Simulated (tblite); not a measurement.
**Relaxed scan, with input and output: C₅H₁₀OPSi (charge −1)**

- system: C₅H₁₀OPSi, charge −1
- method: GFN2-xTB relaxed scan under a harmonic restraint, gas phase (tblite 0.8.0)

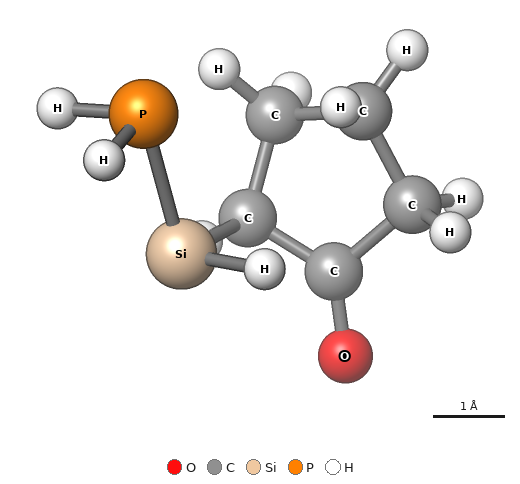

**Figure 1.** The input geometry (ball-and-stick view, seen at a tilt).

Input:
```
{"job": {"xc": "GFN2-xTB", "basis": "xTB", "coordinate": [["t", [15, 5, 7, 6], 0.3333333333333333], ["t", [5, 7, 15, 6], 0.3333333333333333], ["t", [7, 15, 5, 6], 0.3333333333333333]], "kind": "drive"}, "charge": -1, "multiplicity": 1}
O     -0.827825    -2.556313    -1.094841
C     -0.725502    -1.511565    -0.463406
C     -1.827594    -0.451072    -0.399266
C     -1.192498     0.724518     0.335736
C     -0.090670     0.088412     1.182390
C      0.406348    -1.040342     0.302248
Si     1.632319    -0.414903    -1.165029
P      2.159531     1.694710    -0.552534
H     -2.661614    -0.874601     0.170701
H     -2.197750    -0.201151    -1.394592
H     -1.910184     1.292409     0.933790
H     -0.727508     1.407128    -0.379770
H     -0.497496    -0.294376     2.129227
H      0.699841     0.807411     1.422421
H      0.947082    -1.825404     0.826289
H      0.623225     0.024489    -2.189288
H      3.259128     1.313508     0.186499
H      2.922406     1.823458    -1.687871
```

The first line tells a small driver script what to run in tblite; the rest is the geometry in Å.

Command:
```bash
OMP_NUM_THREADS=1 python <driver script> task.json out
```

Log:
```
point  coordinate     E/eV
  0    -39.100     -661.52931
  1    -28.700     -661.19628
  2    -16.600     -660.75822
  3     -0.500     -660.45490
  4     15.200     -660.65215
  5     28.100     -661.04347
  6     38.700     -661.35320
  7     48.000     -661.55255
```

Key numbers:

```csv
quantity,value
outcome,converged
hardware,"1 CPU thread, shared host"
wall time,3.9 s
peak memory,0.19 GiB
```

Hardware: one thread of Arm Neoverse V1. The machine was shared with other jobs.
